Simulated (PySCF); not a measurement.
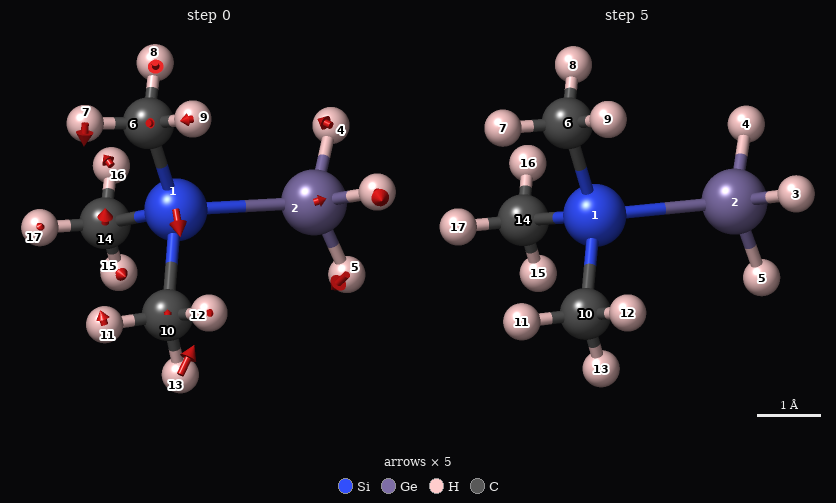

The structure of C3H12GeSi before (left) and after (right) a relaxation, at one scale. The red arrows give the displacements, 5 times their true length.

A ball-and-stick model, seen at a tilt.

The start comes from GFN2-xTB. Its atoms were then displaced at random by about 0.03 Å.

Theory: PBE0-D3(BJ)/def2-SVP geometry optimisation, gas phase in PySCF. 

Question: Summarise the run.

Answer: Over 5 geometry steps the energy falls by 44.9 kJ/mol. H3 moves most after the best rigid fit: 0.13 Å. By element the largest moves are H 0.13 Å, Si 0.10 Å, C 0.06 Å, Ge 0.04 Å. Near-neighbour distances that change, for instance: Si1–C10 1.992 → 1.885 Å, Ge2–H3 1.476 → 1.544 Å, C14–H15 1.048 → 1.101 Å, C10–H13 1.144 → 1.101 Å. Bond angles that change, for instance: Si1–C14–H16 104.4° → 111.2°, H3–Ge2–H4 100.8° → 107.2°, Si1–Ge2–H5 117.2° → 111.5°. Cost: 2.7 min on 1 thread of Intel(R) Xeon(R) Processor @ 2.50GHz (shared host).
